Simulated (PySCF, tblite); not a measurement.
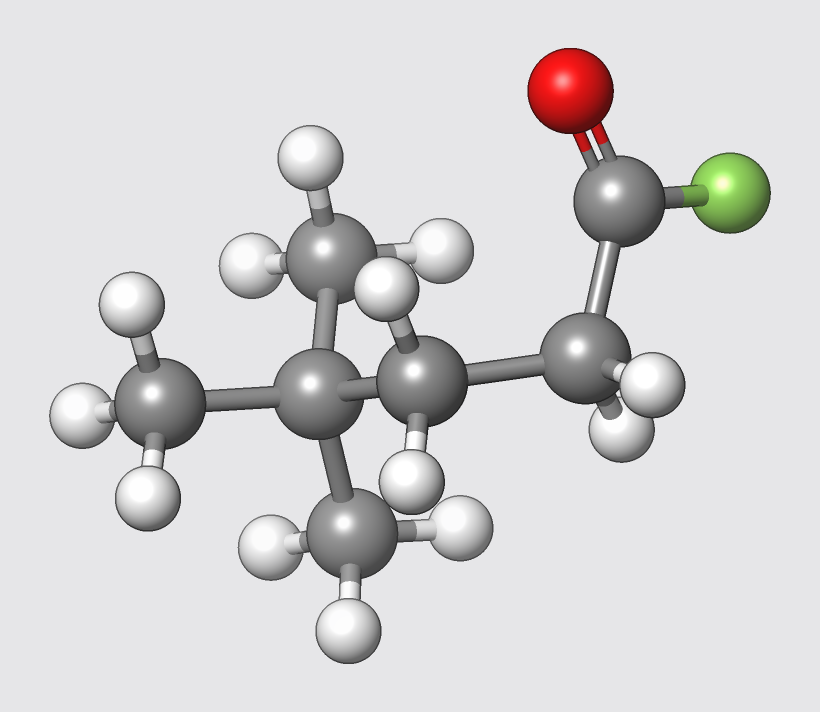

Colours: carbon grey, oxygen red, fluorine green, hydrogen white.

The geometry was computed by an optimisation with GFN2-xTB. A GFN2-xTB frequency run at this geometry shows a minimum.

Count the atoms of each element.

C7H13FO, 22 atoms: 7 carbon, 13 hydrogen, 1 fluorine and 1 oxygen.

Name functional groups in it.

Among them: C–F bond.

More results for the same structure follow; atom numbers are the same in all pictures, views and colours differ.

### Symmetry

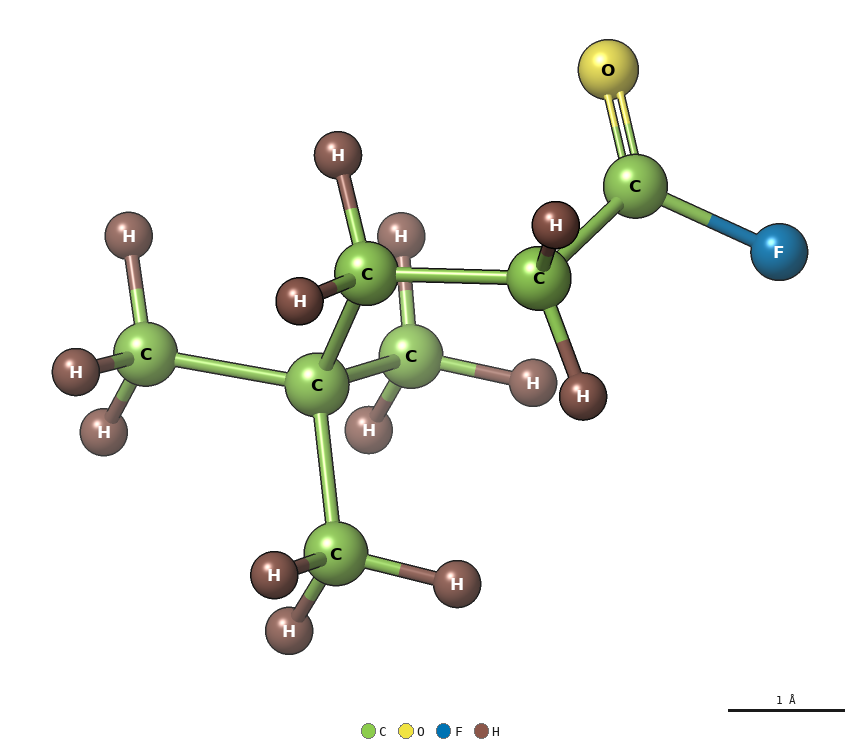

Depth is shown by fading: the farther an atom, the more it takes the colour of the background. A GFN2-xTB frequency run at this geometry shows a minimum. Masses are those of the most abundant isotopes; constants are for the rigid equilibrium geometry.

Classify the rotor and give the rotational constants (GHz).

An asymmetric top (C1): A = 2.81, B = 0.944, C = 0.907 GHz. Ray's parameter κ is −0.96, close to the prolate limit.

### Electronic properties

A GFN2-xTB frequency run at this geometry shows a minimum. Properties computed with PBE0/pcSseg-1, gas phase (PySCF 2.14.0).

What does the calculation give?

- dipole moment: 3.05 D
- HOMO energy (Kohn–Sham orbital): −8.91 eV
- LUMO energy (Kohn–Sham orbital): −0.37 eV
- HOMO–LUMO gap: 8.54 eV

### Charges

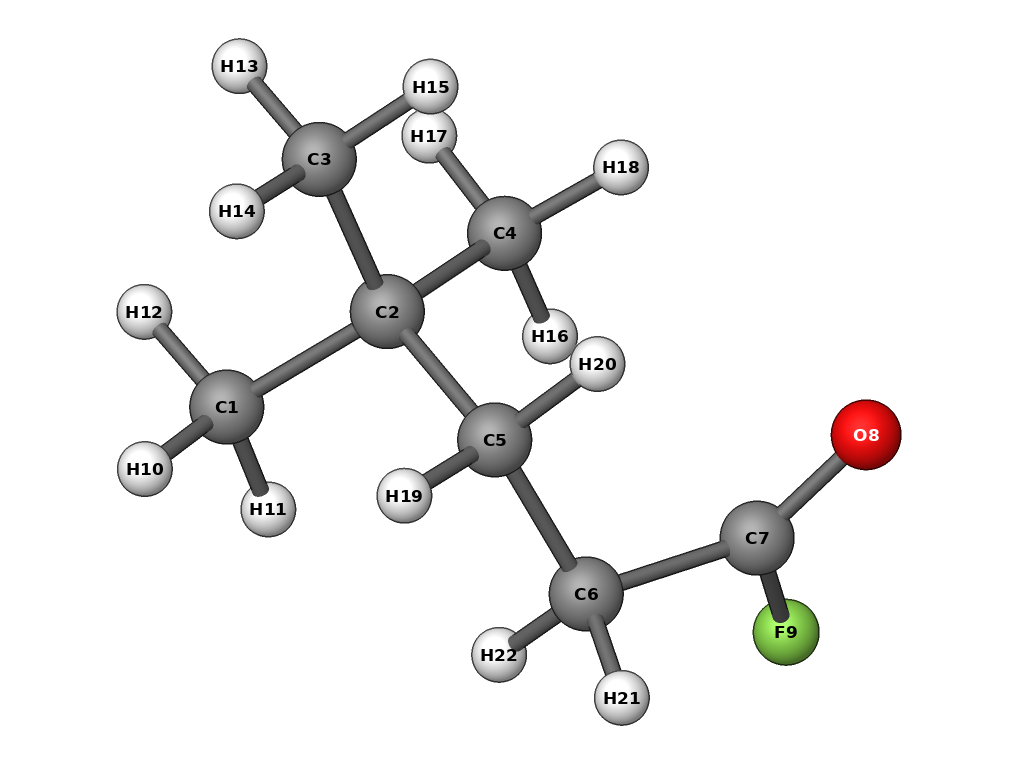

The questions are on Hirshfeld charges. A GFN2-xTB frequency run at this geometry shows a minimum. Method: PBE0/pcSseg-1, gas phase (PySCF 2.14.0).

List the Hirshfeld charges.

```csv
atom,value (e)
C1,−0.12
C2,0.03
C3,−0.12
C4,−0.12
C5,−0.06
C6,−0.07
C7,0.25
O8,−0.21
F9,−0.11
H10,0.04
H11,0.04
H12,0.04
H13,0.04
H14,0.04
H15,0.04
H16,0.03
H17,0.04
H18,0.04
H19,0.04
H20,0.04
H21,0.07
H22,0.05
```

### NMR shielding

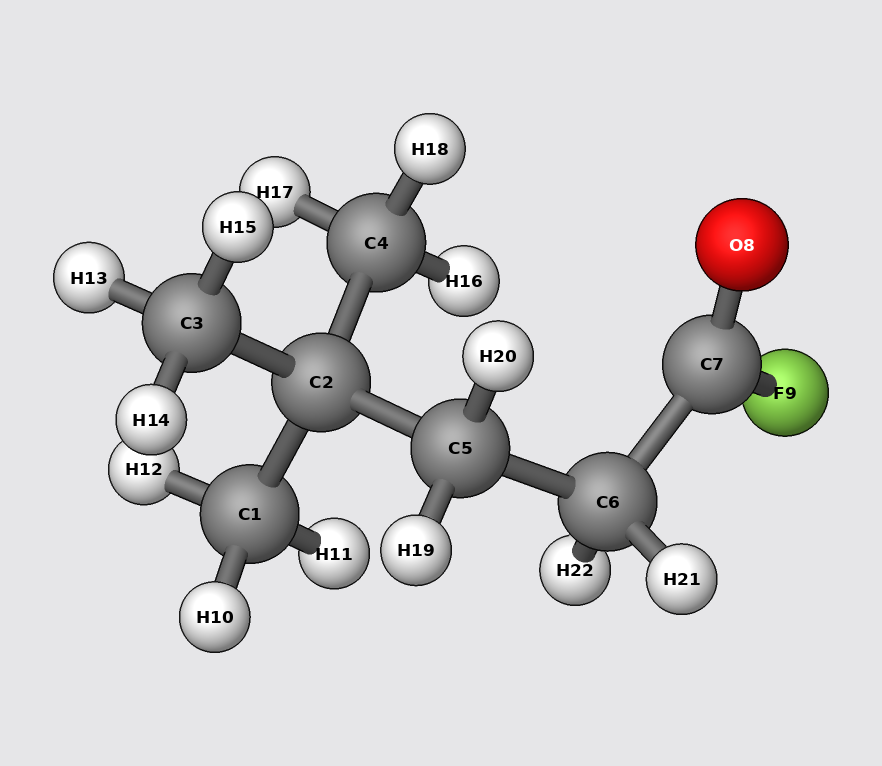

A GFN2-xTB frequency run at this geometry shows a minimum. Method: GIAO PBE0/pcSseg-1 NMR shielding, non-relativistic, gas phase (PySCF 2.14.0). Principal shieldings σ11 ≤ σ22 ≤ σ33, span Ω = σ33 − σ11, skew κ = 3(σiso − σ22)/Ω.

Give the shielding tensors of the O atoms.

```
atom     σ11     σ22    σ33    σiso      Ω     κ
  O8  −389.4  −215.5  272.3  −110.8  661.6  0.47
```

Shieldings and span in ppm.

### Quadrupole coupling

A GFN2-xTB frequency run at this geometry shows a minimum. Electric field gradients from the ground-state density, PBE0/pcSseg-1 (PySCF 2.14.0), non-relativistic apart from any core potentials.

Give the largest field-gradient component, the quadrupole coupling constant and the asymmetry for 17O at O8 (Q = −25.6 mb), 2H at H10 (Q = 2.86 mb), 2H at H11 (Q = 2.86 mb).

| atom | V_zz (a.u.) | e²qQ/h (MHz) | η |
| --- | --- | --- | --- |
| O8 | −1.535 | 9.23 | 0.41 |
| H10 | 0.315 | 0.212 | 0.02 |
| H11 | 0.317 | 0.213 | 0.02 |

Wall time with 22 atoms in the input: PBE0/pcSseg-1 NMR shielding in PySCF, 54 s, on one thread of Arm Neoverse V1. Time covers all that its run computed. The hosts were shared with other jobs, which can slow a run.
